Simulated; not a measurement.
# Si/ZnS/CoSi2: a contact from a semiconductor to a metal, part 5 of 6

Aim: where the metal's Fermi level sits in the semiconductor's gap in Si/ZnS/CoSi2, and what the stack passes. The semiconductor is Si diamond(111), undoped, with its far face capped by hydrogen, and the metal is CoSi2 fluorite(111), with ZnS wurtzite(0001) between them (whole bilayers). After relaxation the nearest pair at the metal is Si–Zn at 2.43 Å, along the normal. The common net has a side of 3.85 Å, which strains the semiconductor by -0.5 %, the layer between by +0.0 % and the metal by +1.6 %, against typed lattice constants near PBE's. The first steps treat the bulk crystals alone.

PBE DFT, plane waves, PAW files (the session's first sound run).

So far. Step 4 (Relaxing the interfaces): The largest force component on a free atom ends at 0.014 eV/Å. The work functions of the outer faces are 3.82 and 4.06 eV. Step 5 (The contact's transmission, atomic planes in the …): The semiconductor's channels close between -0.45 and +0.15 eV. In the worse lead the potential repeats within 38 meV, which the program flags as too much for a lead, so the lead is short or a field runs through it.

## 6. T(E) from the semiconductor into the metal, atomic planes in the barrier 8, gap between the electrodes 15.11 Å

Level of this step: PBE DFT, plane waves, PAW files; ballistic transmission by layer matching between semi-infinite leads.

System of this step: Si/ZnS/CoSi2. The cell holds 56 atoms: 38 Si, 4 S, 4 Zn, 9 Co and 1 H. Cell: a = 3.850 Å, b = 3.850 Å, c = 99.564 Å, α = 90.0°, β = 90.0°, γ = 120.0°. Regions: left electrode, 20 atoms (20 Si); barrier, 8 atoms (4 S and 4 Zn); right electrode, 27 atoms (18 Si and 9 Co). Vacuum lies along c.

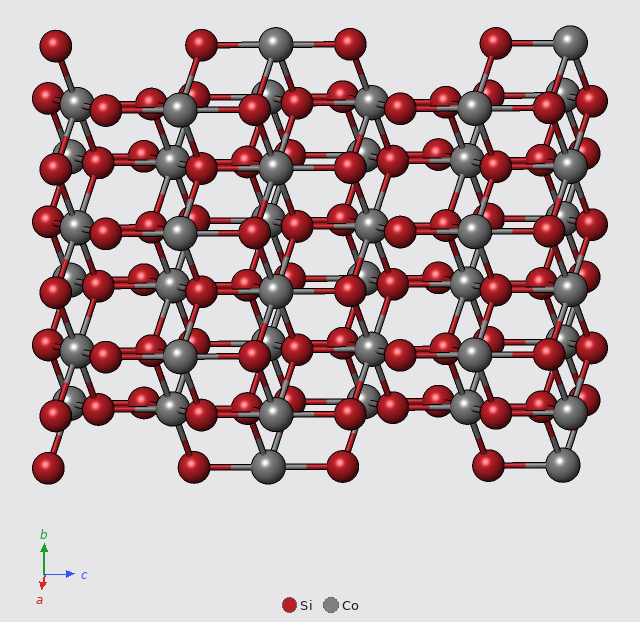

The cell of this step (silicon red, sulfur blue, zinc yellow, cobalt grey, hydrogen purple). Drawn is a stretch of 17 Å of the 72 Å that the atoms span along c, seen along the normal of the bc plane, with neighbouring cells across it.

A thicker layer between them.

Contents of input.yaml:

```yaml
crystal:
  lattice:
    - [3.85, 0.0, 0.0]
    - [-1.925, 3.3341978046, 0.0]
    - [0.0, 0.0, 99.5639820048]
  atoms:
    - { symbol: Si, position: [0.66666667, 0.33333333, 0.1556787875] }
    - { symbol: Si, position: [0.0, 0.0, 0.1636762259] }
    - { symbol: Si, position: [0.0, 0.0, 0.1874564699] }
    - { symbol: Si, position: [0.33333333, 0.66666667, 0.1954539083] }
    - { symbol: Si, position: [0.33333333, 0.66666667, 0.2192341523] }
    - { symbol: Si, position: [0.66666667, 0.33333333, 0.2272315907] }
    - { symbol: Si, position: [0.66666667, 0.33333333, 0.2510118347] }
    - { symbol: Si, position: [0.0, 0.0, 0.2590092731] }
    - { symbol: Si, position: [0.0, 0.0, 0.2827895171] }
    - { symbol: Si, position: [0.33333333, 0.66666667, 0.2907869554] }
    - { symbol: Si, position: [0.33333333, 0.66666667, 0.3145671994] }
    - { symbol: Si, position: [0.66666667, 0.33333333, 0.3225646378] }
    - { symbol: Si, position: [0.66666667, 0.33333333, 0.3463448818] }
    - { symbol: Si, position: [0.0, 0.0, 0.3543423202] }
    - { symbol: Si, position: [0.0, 0.0, 0.3781225642] }
    - { symbol: Si, position: [0.33333333, 0.66666667, 0.3861200026] }
    - { symbol: Si, position: [0.33333333, 0.66666667, 0.4099002466] }
    - { symbol: Si, position: [0.66666667, 0.33333333, 0.417897685] }
    - { symbol: Si, position: [0.66666667, 0.33333333, 0.4415970556] }
    - { symbol: Si, position: [0.0, 0.0, 0.4487472783] }
    - { symbol: S, position: [0.0, 0.0, 0.4712902271] }
    - { symbol: Zn, position: [0.33333333, 0.66666667, 0.4802472947] }
    - { symbol: S, position: [0.33333333, 0.66666667, 0.5030187477] }
    - { symbol: Zn, position: [0.0, 0.0, 0.5124223661] }
    - { symbol: S, position: [0.0, 0.0, 0.5349653149] }
    - { symbol: Zn, position: [0.33333333, 0.66666667, 0.5439223825] }
    - { symbol: S, position: [0.33333333, 0.66666667, 0.5666938355] }
    - { symbol: Zn, position: [0.0, 0.0, 0.5760974539] }
    - { symbol: Si, position: [0.0, 0.0, 0.6005540482] }
    - { symbol: Co, position: [0.33333333, 0.66666667, 0.6066611465] }
    - { symbol: Si, position: [0.66666667, 0.33333333, 0.6134563336] }
    - { symbol: Si, position: [0.33333333, 0.66666667, 0.6292984676] }
    - { symbol: Co, position: [0.66666667, 0.33333333, 0.6367480611] }
    - { symbol: Si, position: [0.0, 0.0, 0.6441976546] }
    - { symbol: Si, position: [0.66666667, 0.33333333, 0.6600397886] }
    - { symbol: Co, position: [0.0, 0.0, 0.6674893821] }
    - { symbol: Si, position: [0.33333333, 0.66666667, 0.6749389756] }
    - { symbol: Si, position: [0.0, 0.0, 0.6907811096] }
    - { symbol: Co, position: [0.33333333, 0.66666667, 0.6982307031] }
    - { symbol: Si, position: [0.66666667, 0.33333333, 0.7056802966] }
    - { symbol: Si, position: [0.33333333, 0.66666667, 0.7215224306] }
    - { symbol: Co, position: [0.66666667, 0.33333333, 0.7289720241] }
    - { symbol: Si, position: [0.0, 0.0, 0.7364216176] }
    - { symbol: Si, position: [0.66666667, 0.33333333, 0.7522637516] }
    - { symbol: Co, position: [0.0, 0.0, 0.7597133451] }
    - { symbol: Si, position: [0.33333333, 0.66666667, 0.7671629386] }
    - { symbol: Si, position: [0.0, 0.0, 0.7830050726] }
    - { symbol: Co, position: [0.33333333, 0.66666667, 0.7904546661] }
    - { symbol: Si, position: [0.66666667, 0.33333333, 0.7979042596] }
    - { symbol: Si, position: [0.33333333, 0.66666667, 0.8137463936] }
    - { symbol: Co, position: [0.66666667, 0.33333333, 0.8211959871] }
    - { symbol: Si, position: [0.0, 0.0, 0.8286455806] }
    - { symbol: Si, position: [0.66666667, 0.33333333, 0.8444877146] }
    - { symbol: Co, position: [0.0, 0.0, 0.8519373081] }
    - { symbol: Si, position: [0.33333333, 0.66666667, 0.8593869016] }
    - { symbol: H, position: [0.66666667, 0.33333333, 0.1406130984] }
kpoints:
  mp_grid: { grid: [8, 8, 1] }
scf:
  occupations: { method: fermi_dirac, width: 0.1 }
  max_iter: 150
hamiltonian:
  xc: pbe
efield:
  axis: 3
  dipole_correction: true
output:
  transmission:
    kmesh: [12, 12]
    e_range: [-2.5, 2.5]
    de: 0.05
    leads: [[8, 10], [41, 44]]
  dos: { projected: true, e_range: [-6, 5], de: 0.05 }
  write_potential: true
  write_density: true
  volumetric_format: npy
```

On the command line:

```console
$ dft run input.yaml --threads 8 --pin off --max-ram 24576MiB --backend cpu --events-out ev --progress --plain --runs-dir out
```

Numbers of over 12 decimals in the logs are rounded to 6 here.

Log:

```text
[...]
Crystal: 56 atoms, lattice volume = 1278.069 Å³
Basis set: ecut = 420 eV, 25029 PW (Γ)
Bands: 245, of which v1, the nominal top of the filled ones, is band 189 counted from 1 (188 counted from 0)
Symmetry: 6 space group operations
[...]
k-points: 10 of 64 (time reversal used)
[...]
SCF iter   1: F=—  HF=-87212.817363 eV  |F-HF|=—  |Δ(HF+E_count)|=         —  Δρ=5.59e-3  dr2=2.80e1  ethr=1.77e-3  p=-0.055 e·Å  D=-7.80e-3 V/Å  ΔV_dip=0.78 eV  dr2_dipole=1.86e1  V_vac-E_F(+/−)=4.57/3.79 eV  ⟨swp⟩=9.0  Hψ=12912  notcnv=0  defer=118
[...]
SCF iter  16: F=-87212.654193 eV  HF=-87212.654193 eV  |F-HF|=5.24e-10  |Δ(HF+E_count)|=   2.26e-8  Δρ=5.38e-7  dr2=1.36e-8  ethr=2.65e-11  p=-0.053 e·Å  D=-7.44e-3 V/Å  ΔV_dip=0.74 eV  dr2_dipole=1.67e-9  V_vac-E_F(+/−)=4.96/4.22 eV  ⟨swp⟩=2.1  Hψ=4332  notcnv=0
SCF 1 converged in 16 iterations: F = -87212.654193 eV  dr2 = 1.36e-8
[...]
transmission: 156 of 1482 steps passed
transmission: 302 of 1482 steps passed
[...]
transmission: 1482 of 1482 steps passed
[...]
SCF converged after 16 iterations
Free energy (F): -87212.654193 eV
[...]
Internal energy: -87212.236512 eV  (E = F + TS)
E sigma→0 (E₀):  -87212.445352 eV
Entropy (-TS):   -0.417681 eV (-7.459 meV/atom)
Fermi energy:    5.258610 eV
Dipole field:    D = -0.007423 V/Å  (p = -0.052430 e·Å, saw-weighted, corrected)
Work function:   Φ+ = 4.9563 eV   Φ− = 4.2172 eV
[...]
--- Band table (eV; the first three rows and the last of 10) ---
  k-point 0: bands = [... 185 lower, 6.1804, 6.3576, 6.3802, 6.4441, 6.5103, 6.5103, 6.5430, 6.6687, ... 52 higher]
  k-point 1: bands = [... 185 lower, 6.0070, 6.1398, 6.1998, 6.4111, 6.4232, 6.6124, 6.6345, 6.7551, ... 52 higher]
  k-point 2: bands = [... 185 lower, 5.2010, 5.2267, 5.5017, 5.5140, 5.8356, 5.8461, 5.9675, 6.1296, ... 52 higher]
  k-point 9: bands = [... 185 lower, 4.5368, 4.6608, 4.7474, 4.7804, 4.8008, 4.8225, 4.9052, 5.3100, ... 52 higher]
--- Transmission ---
  basis      : 121 plane waves across, 78 finite elements along
  points     : 19, standing for a mesh of 12 x 12
[...]
channels       : 0.000000e0 a spin
[...]
slowest decay  : 0.0916 /Å at (0.4167, 0.0000)
[...]
channels       : 1.270833e0 a spin
[...]
slowest decay  : 0.0955 /Å at (0.4167, 0.0833)
  junction   : crystal 0 to crystal 1, 29.74 to 71.05 Å
    transmission   : 0.000000e0 a spin
[...]
```

It took 4.6 min on 8 threads of Arm Neoverse V2, shared host; peak memory 11 GiB.

This step gave:

```yaml
free_energy: -87212.6542 eV
fermi_energy: 5.259 eV
potential_step_in_the_lower_lead: 40.1 meV
potential_step_in_the_upper_lead: 8.2 meV
work_function_upper_face: 4.956 eV
work_function_lower_face: 4.217 eV
dipole_moment: -0.05243 e·Å
dipole_field: -0.007423 V/Å
```

One spin. Transmission, zone mean against energy, zero at the Fermi level:

```tsv
energy (eV)	transmission, zone mean
-2.5000	0.0402
-2.3500	0.0887
-2.2500	0.0603
-2.0000	0.00780
-1.7500	6.7e-4
-1.5000	9.2e-4
-1.2500	1.2e-4
-1.0000	9.3e-5
-0.7500	8.9e-5
-0.5000	2.2e-5
-0.2500	0
0.0000	0
0.2500	0
0.5000	4.6e-5
0.7500	2.0e-4
1.0000	0.00410
1.2500	0.00161
1.5000	0.0197
1.7500	0.0880
1.8000	0.140
1.9000	0.147
2.0000	0.164
2.0500	0.213
2.2000	0.229
2.2500	0.201
2.5000	0.282
```

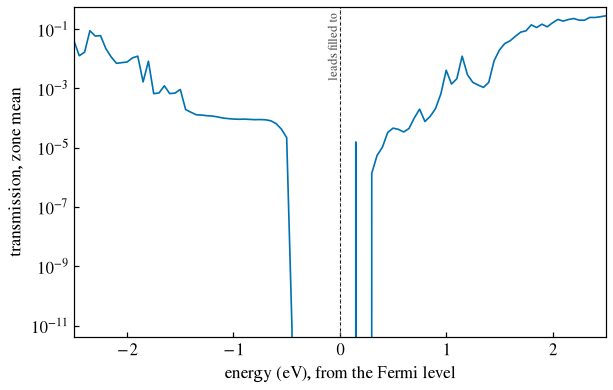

Transmission, zone mean, plotted against energy.

One spin. Open channels, zone mean against energy, zero at the Fermi level:

```tsv
energy (eV)	lower lead	upper lead
-2.5000	1.72	1.23
-2.2500	1.55	1.23
-2.0000	1.47	1.55
-1.7500	1.13	1.83
-1.5000	0.854	1.82
-1.2500	0.646	1.51
-1.0000	0.312	1.63
-0.7500	0.146	1.88
-0.5000	0.0208	1.79
-0.2500	0	1.60
0.0000	0	1.27
0.2500	0.0417	1.15
0.5000	0.333	0.979
0.7500	0.583	0.736
1.0000	0.833	0.597
1.2500	1.28	0.639
1.5000	1.57	0.694
1.7500	2.03	0.924
2.0000	2.28	1.26
2.2500	2.03	1.63
2.5000	1.83	1.83
```

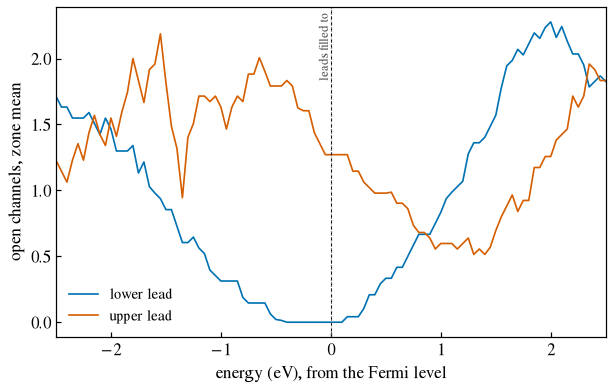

Open channels, zone mean against energy.

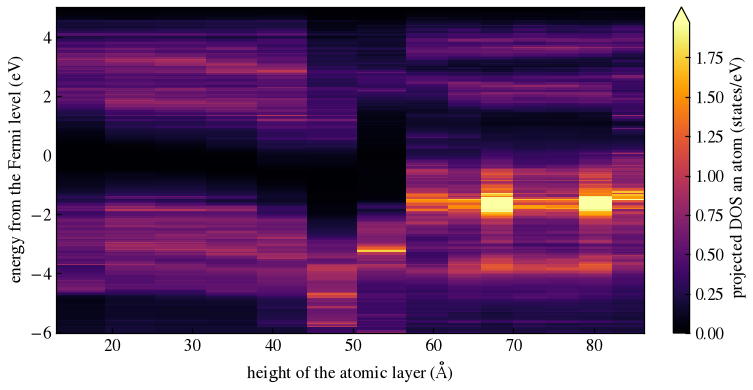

Projected DOS an atom over height of the atomic layer and energy from the Fermi level. Layers: H Si Si Si Si Si Si Si Si Si Si Si Si Si Si Si Si Si Si Si Si S Zn S Zn S Zn S Zn Si Co Si Si Co Si Si Co Si Si Co Si Si Co Si Si Co Si Si Co Si Si Co Si Si Co Si; projections on atoms miss part of the total, and the computed bands can run out at the top of the range; a column is the mean of 4 neighbouring layers, the last of those left over.

The semiconductor's channels close between -0.45 and +0.15 eV. In the worse lead the potential repeats within 40 meV, which the program flags as too much for a lead, so the lead is short or a field runs through it.

## 7. The contact's transmission, atomic planes in the barrier 12, gap between the electrodes 21.45 Å

System of this step: Si/ZnS/CoSi2. The cell holds 60 atoms: 38 Si, 6 S, 6 Zn, 9 Co and 1 H. Its edges and angles: a = 3.850 Å, b = 3.850 Å, c = 105.904 Å, α = 90.0°, β = 90.0°, γ = 120.0°. Regions: left electrode, 20 atoms (20 Si); barrier, 12 atoms (6 S and 6 Zn); right electrode, 27 atoms (18 Si and 9 Co). Vacuum lies along c.

A thicker layer between them.

Contents of input.yaml:

```yaml
crystal:
  lattice:
    - [3.85, 0.0, 0.0]
    - [-1.925, 3.3341978046, 0.0]
    - [0.0, 0.0, 105.9037273026]
  atoms:
    - { symbol: Si, position: [0.66666667, 0.33333333, 0.1463593435] }
    - { symbol: Si, position: [0.0, 0.0, 0.1538780289] }
    - { symbol: Si, position: [0.0, 0.0, 0.1762347093] }
    - { symbol: Si, position: [0.33333333, 0.66666667, 0.1837533947] }
    - { symbol: Si, position: [0.33333333, 0.66666667, 0.2061100752] }
    - { symbol: Si, position: [0.66666667, 0.33333333, 0.2136287606] }
    - { symbol: Si, position: [0.66666667, 0.33333333, 0.235985441] }
    - { symbol: Si, position: [0.0, 0.0, 0.2435041264] }
    - { symbol: Si, position: [0.0, 0.0, 0.2658608068] }
    - { symbol: Si, position: [0.33333333, 0.66666667, 0.2733794923] }
    - { symbol: Si, position: [0.33333333, 0.66666667, 0.2957361727] }
    - { symbol: Si, position: [0.66666667, 0.33333333, 0.3032548581] }
    - { symbol: Si, position: [0.66666667, 0.33333333, 0.3256115385] }
    - { symbol: Si, position: [0.0, 0.0, 0.3331302239] }
    - { symbol: Si, position: [0.0, 0.0, 0.3554869043] }
    - { symbol: Si, position: [0.33333333, 0.66666667, 0.3630055898] }
    - { symbol: Si, position: [0.33333333, 0.66666667, 0.3853622702] }
    - { symbol: Si, position: [0.66666667, 0.33333333, 0.3928809556] }
    - { symbol: Si, position: [0.66666667, 0.33333333, 0.415161604] }
    - { symbol: Si, position: [0.0, 0.0, 0.4218837908] }
    - { symbol: S, position: [0.0, 0.0, 0.4430772446] }
    - { symbol: Zn, position: [0.33333333, 0.66666667, 0.4514981127] }
    - { symbol: S, position: [0.33333333, 0.66666667, 0.4729063917] }
    - { symbol: Zn, position: [0.0, 0.0, 0.4817470785] }
    - { symbol: S, position: [0.0, 0.0, 0.5029405324] }
    - { symbol: Zn, position: [0.33333333, 0.66666667, 0.5113614004] }
    - { symbol: S, position: [0.33333333, 0.66666667, 0.5327696794] }
    - { symbol: Zn, position: [0.0, 0.0, 0.5416103663] }
    - { symbol: S, position: [0.0, 0.0, 0.5628038201] }
    - { symbol: Zn, position: [0.33333333, 0.66666667, 0.5712246881] }
    - { symbol: S, position: [0.33333333, 0.66666667, 0.5926329671] }
    - { symbol: Zn, position: [0.0, 0.0, 0.601473654] }
    - { symbol: Si, position: [0.0, 0.0, 0.6244661961] }
    - { symbol: Co, position: [0.33333333, 0.66666667, 0.6302077034] }
    - { symbol: Si, position: [0.66666667, 0.33333333, 0.6365961083] }
    - { symbol: Si, position: [0.33333333, 0.66666667, 0.65148988] }
    - { symbol: Co, position: [0.66666667, 0.33333333, 0.6584935164] }
    - { symbol: Si, position: [0.0, 0.0, 0.6654971527] }
    - { symbol: Si, position: [0.66666667, 0.33333333, 0.6803909245] }
    - { symbol: Co, position: [0.0, 0.0, 0.6873945609] }
    - { symbol: Si, position: [0.33333333, 0.66666667, 0.6943981972] }
    - { symbol: Si, position: [0.0, 0.0, 0.709291969] }
    - { symbol: Co, position: [0.33333333, 0.66666667, 0.7162956053] }
    - { symbol: Si, position: [0.66666667, 0.33333333, 0.7232992417] }
    - { symbol: Si, position: [0.33333333, 0.66666667, 0.7381930134] }
    - { symbol: Co, position: [0.66666667, 0.33333333, 0.7451966498] }
    - { symbol: Si, position: [0.0, 0.0, 0.7522002861] }
    - { symbol: Si, position: [0.66666667, 0.33333333, 0.7670940579] }
    - { symbol: Co, position: [0.0, 0.0, 0.7740976942] }
    - { symbol: Si, position: [0.33333333, 0.66666667, 0.7811013306] }
    - { symbol: Si, position: [0.0, 0.0, 0.7959951023] }
    - { symbol: Co, position: [0.33333333, 0.66666667, 0.8029987387] }
    - { symbol: Si, position: [0.66666667, 0.33333333, 0.810002375] }
    - { symbol: Si, position: [0.33333333, 0.66666667, 0.8248961468] }
    - { symbol: Co, position: [0.66666667, 0.33333333, 0.8318997831] }
    - { symbol: Si, position: [0.0, 0.0, 0.8389034195] }
    - { symbol: Si, position: [0.66666667, 0.33333333, 0.8537971913] }
    - { symbol: Co, position: [0.0, 0.0, 0.8608008276] }
    - { symbol: Si, position: [0.33333333, 0.66666667, 0.867804464] }
    - { symbol: H, position: [0.66666667, 0.33333333, 0.132195536] }
kpoints:
  mp_grid: { grid: [8, 8, 1] }
scf:
  occupations: { method: fermi_dirac, width: 0.1 }
  max_iter: 150
hamiltonian:
  xc: pbe
efield:
  axis: 3
  dipole_correction: true
output:
  transmission:
    kmesh: [12, 12]
    e_range: [-2.5, 2.5]
    de: 0.05
    leads: [[8, 10], [45, 48]]
  dos: { projected: true, e_range: [-6, 5], de: 0.05 }
  write_potential: true
  write_density: true
  volumetric_format: npy
```

Log:

```text
[...]
Crystal: 60 atoms, lattice volume = 1359.450 Å³
Basis set: ecut = 420 eV, 26609 PW (Γ)
Bands: 267, of which v1, the nominal top of the filled ones, is band 207 counted from 1 (206 counted from 0)
Symmetry: 6 space group operations
[...]
k-points: 10 of 64 (time reversal used)
[...]
points     : 19, standing for a mesh of 12 x 12
[...]
channels       : 0.000000e0 a spin
[...]
slowest decay  : 0.0919 /Å at (0.4167, 0.0000)
[...]
channels       : 1.270833e0 a spin
[...]
slowest decay  : 0.0960 /Å at (0.4167, 0.0833)
  junction   : crystal 0 to crystal 1, 29.74 to 77.39 Å
    transmission   : 0.000000e0 a spin
[...]
[key lines of the parts left out:]
SCF converged after 18 iterations
Free energy (F): -95658.001030 eV
Fermi energy:    5.380569 eV
Dipole field:    D = -0.007046 V/Å  (p = -0.052934 e·Å, saw-weighted, corrected)
Work function:   Φ+ = 4.9600 eV   Φ− = 4.2138 eV
```

It took 6.1 min on 8 threads; peak memory 13 GiB; 45 min of CPU time.

One spin. Table of transmission, zone mean by energy, zero at the Fermi level:

```tsv
energy (eV)	transmission, zone mean
-2.5000	0.00235
-2.2500	0.0158
-2.0000	0.00206
-1.7500	0.00317
-1.5000	5.4e-5
-1.2500	1.5e-5
-1.0000	1.3e-5
-0.7500	1.4e-5
-0.5000	6.3e-6
-0.2500	0
0.0000	0
0.2500	0
0.5000	3.8e-6
0.7500	1.3e-4
1.0000	2.7e-5
1.2500	1.3e-4
1.5000	0.0137
1.7500	0.0338
1.8500	0.0724
2.0000	0.0345
2.1500	0.0812
2.2500	0.0509
2.5000	0.255
```

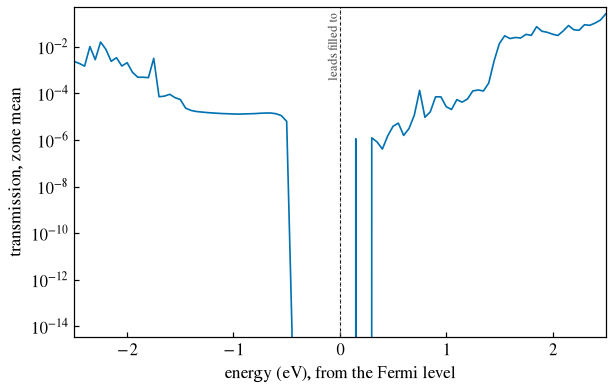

Transmission, zone mean against energy.

The semiconductor's channels close between -0.45 and +0.15 eV. In the worse lead the potential repeats within 40 meV, which the program flags as too much for a lead, so the lead is short or a field runs through it.

## 8. The series together

Times are for 8 threads of Arm Neoverse V2, shared host. Results by setting:

```tsv
no.	gap between the electrodes (Å)	potential step in the lower lead (meV)	time	memory (GiB)
1	8.77	38	3.5 min	9.7
2	15.11	40.1	4.6 min	11
3	21.45	40.2	6.1 min	13
```

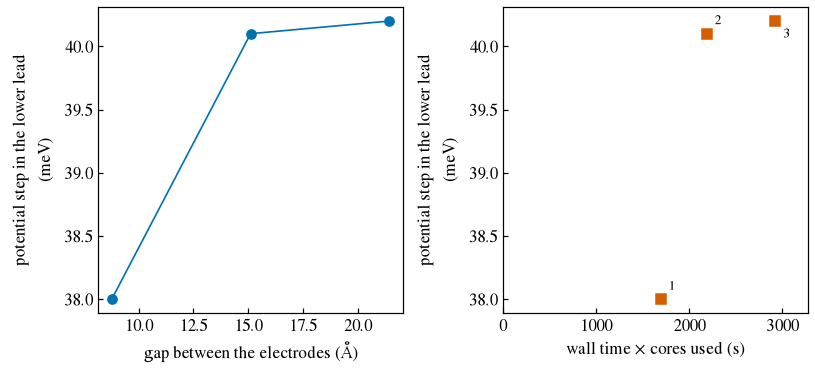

The series as plots; the last panel sets the first result against cost, with the runs numbered as in the table.

The runs together. Transmission, zone mean against energy, zero at the Fermi level:

```tsv
energy (eV)	8.77	15.11	21.45
-2.5000	0.201	0.0402	0.00235
-2.3500	0.136	0.0887	0.0101
-2.2500	0.0614	0.0603	0.0158
-2.0000	0.0131	0.00780	0.00206
-1.7500	0.0102	6.7e-4	0.00317
-1.5000	0.0392	9.2e-4	5.4e-5
-1.2500	0.00285	1.2e-4	1.5e-5
-1.0000	0.00114	9.3e-5	1.3e-5
-0.7500	8.3e-4	8.9e-5	1.4e-5
-0.5000	8.4e-5	2.2e-5	6.3e-6
-0.2500	0	0	0
0.0000	0	0	0
0.2500	0	0	0
0.5000	0.00480	4.6e-5	3.8e-6
0.7500	0.00175	2.0e-4	1.3e-4
1.0000	0.00417	0.00410	2.7e-5
1.2500	0.0212	0.00161	1.3e-4
1.5000	0.0936	0.0197	0.0137
1.7500	0.174	0.0880	0.0338
1.9500	0.253	0.120	0.0415
2.0000	0.218	0.164	0.0345
2.2500	0.292	0.201	0.0509
2.4500	0.530	0.263	0.139
2.5000	0.479	0.282	0.255
```

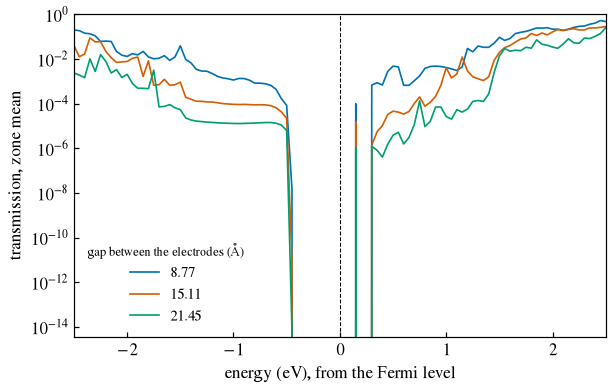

Transmission, zone mean against energy.

(Continued in part 6 of 6.)

[Logs are printed without paths, hosts, clocks, repeated set-up lines and the standing remarks that a program may print on its own settings, such as how far it seeks lower states.]

[Hosts, paths, dates, database ids (printed as entryN), source tags and the programs' standing remarks are cut or masked in the printed files.]
